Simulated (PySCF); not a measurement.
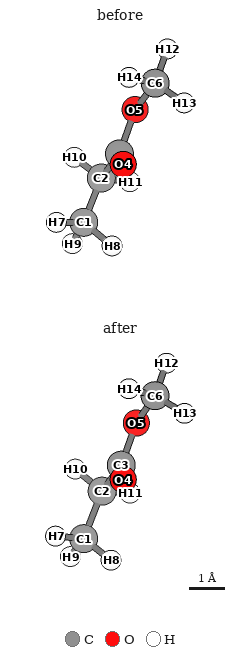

The structure of C$_{4}$H$_{8}$O$_{2}$ before (top) and after (bottom) a relaxation, at one scale.

The picture is a ball-and-stick view, seen from a free direction.

The start comes from MMFF94s. Its atoms were then displaced at random by about 0.03 Å.

The calculation used PBE0-D3(BJ)/def2-SVP geometry optimisation, gas phase in PySCF. 

What changed between the two?

O4 moves most after the best rigid fit: 0.10 Å. By element the largest moves are O 0.10 Å, C 0.10 Å, H 0.08 Å. Among the contacts that change: C1–C2 1.420 → 1.515 Å, C1–H8 1.175 → 1.099 Å, C3–O5 1.407 → 1.340 Å, C3–O4 1.256 → 1.203 Å. Among the angles between lasting bonds that change: C2–C3–O4 134.3° → 125.7°, O4–C3–O5 116.6° → 123.1°, H7–C1–H8 101.3° → 107.1°. Over 6 geometry steps the energy falls by 17.0 kcal/mol. The run took 37 s on 1 thread of Arm Neoverse V1 (shared host).
